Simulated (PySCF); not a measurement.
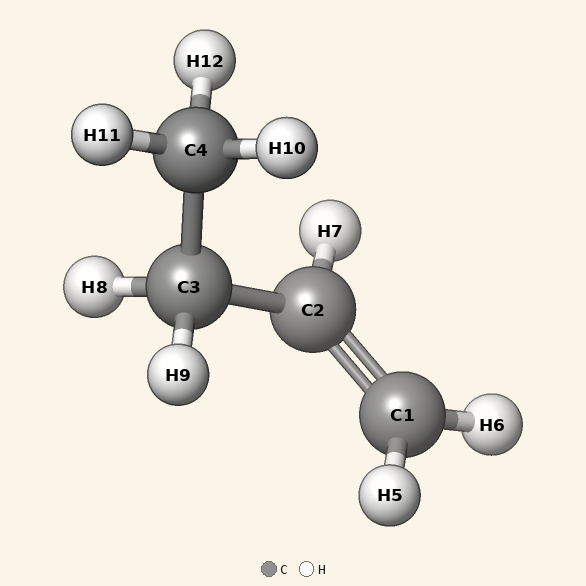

The geometry was computed by an optimisation with PBE0-D3(BJ)/def2-SVP. No frequency run is at hand to confirm it as a minimum. Method: delta-SCF UKS SCAN, pcX-2 on the ionised atom, pcseg-1 elsewhere, spin-free X2C (PySCF 2.14.0).

Give the core-electron binding energies (to vacuum) of C1 1s, C2 1s, C3 1s, C4 1s.

```json
{"atom": "C1", "level": "1s", "binding energy (eV)": "290.1"}
{"atom": "C2", "level": "1s", "binding energy (eV)": "290.5"}
{"atom": "C3", "level": "1s", "binding energy (eV)": "290.8"}
{"atom": "C4", "level": "1s", "binding energy (eV)": "290.6"}
```

Run time: the PySCF run behind this (12 atoms in its input) took 24 s of wall time on one thread of Arm Neoverse V1, with a peak memory of 0.4 GiB. The host was shared with other jobs, which can slow a run.
